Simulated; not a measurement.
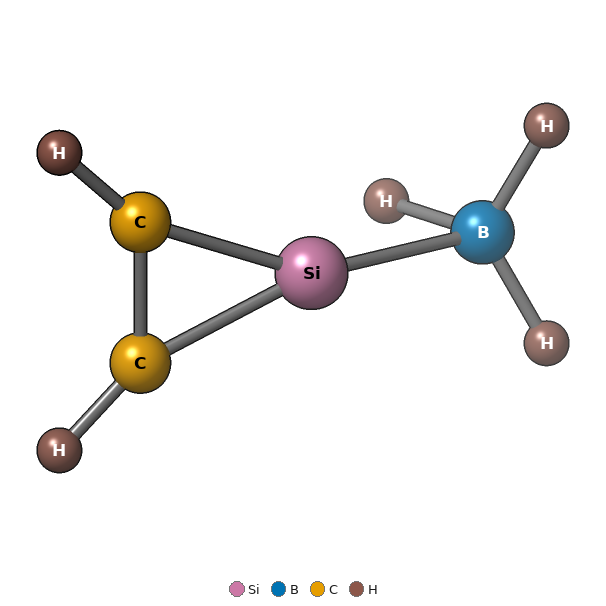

Atoms fade into the background with distance from the viewer. The geometry was computed by an optimisation with PBE0-D4/def2-TZVP. No frequency run is at hand to confirm it as a minimum.

Question: List the symmetry elements and name the point group.

Answer: It has 1 mirror plane, so the point group is Cs. The group has 2 operations. The geometry is achiral, and symmetry allows a dipole moment.

Timing: the PBE0-D4/def2-TZVP run behind this (9 atoms in its input) took 53 s on 2 threads of Intel Xeon Platinum 8259CL. The host was shared, and the program was a development build.
